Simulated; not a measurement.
```yaml
atoms:
  - { symbol: C, position_ang: [-0.1897, 0.8022, -0.9370] }
  - { symbol: Si, position_ang: [0.2318, -0.4429, 0.3663] }
  - { symbol: N, position_ang: [1.4925, -1.3998, 0.2257] }
  - { symbol: O, position_ang: [-0.9189, -0.2907, 1.5434] }
  - { symbol: H, position_ang: [-0.2060, 1.8110, -0.5127] }
  - { symbol: H, position_ang: [0.5496, 0.7595, -1.7394] }
  - { symbol: H, position_ang: [-1.1834, 0.6032, -1.3506] }
  - { symbol: H, position_ang: [1.8063, -2.1082, 0.8747] }
  - { symbol: H, position_ang: [-0.8192, -0.8895, 2.2941] }
```

Method: RKS PBE0-D4/6-31G*.

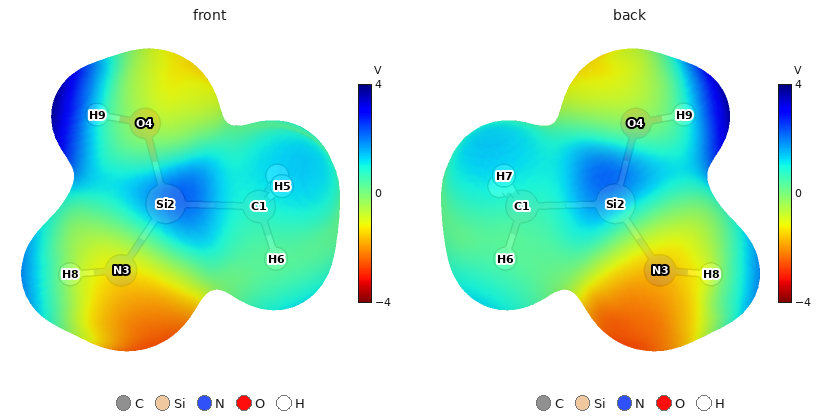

CH5NOSi (SMILES C[Si](=N)O). The electrostatic potential painted on the density surface at 0.004 e/bohr³, seen from the front and from behind; the colour scale runs from red (negative) to blue (positive).

Where is the surface potential most negative and most positive?

The most negative region (about −2.6 V) lies over N3, the most positive (about +3.6 V) over H9. N3 is a likely acceptor of a hydrogen bond.

Cost: the PBE0-D4/6-31G* relaxation behind this (9 atoms in its input) took 25 s of wall time on one thread of Arm Neoverse V1, with a peak memory of 0.14 GiB. The host was shared, so the time is rough. The program was a development build.
